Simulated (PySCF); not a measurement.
```xyz
4
charge 0, multiplicity 1
Sn    0.0000    0.0000   -0.1971
O     0.0000    0.0000    1.6233
H    -1.4184    0.0000   -1.1579
H     1.4184    0.0000   -1.1579
```

Work out the structure from the coordinates.

It has 4 atoms: 2 hydrogen, 1 oxygen and 1 tin (H₂OSn). Its SMILES string is `[O]=[SnH2]`. The point group is C2v. All atoms lie on one plane. Coordination: 1 Sn trigonal planar.

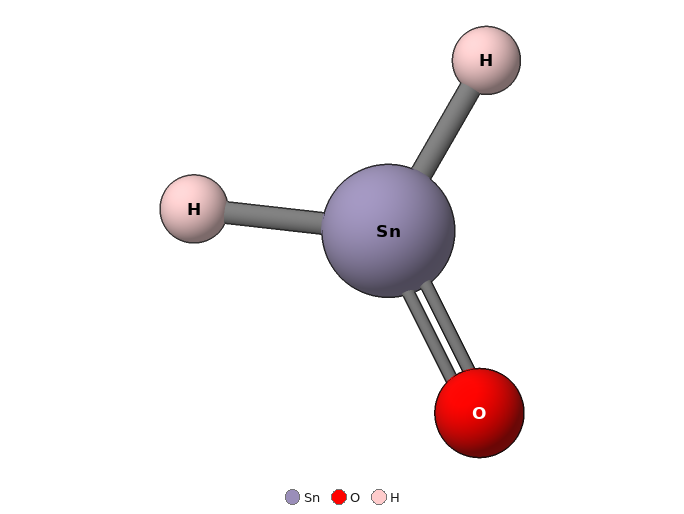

Source: calculation with PySCF.

Run time: the PySCF run behind this (4 atoms in its input) took 46 s (wall time) on 2 threads of Arm Neoverse N1. The host was shared with other jobs, which can slow a run.
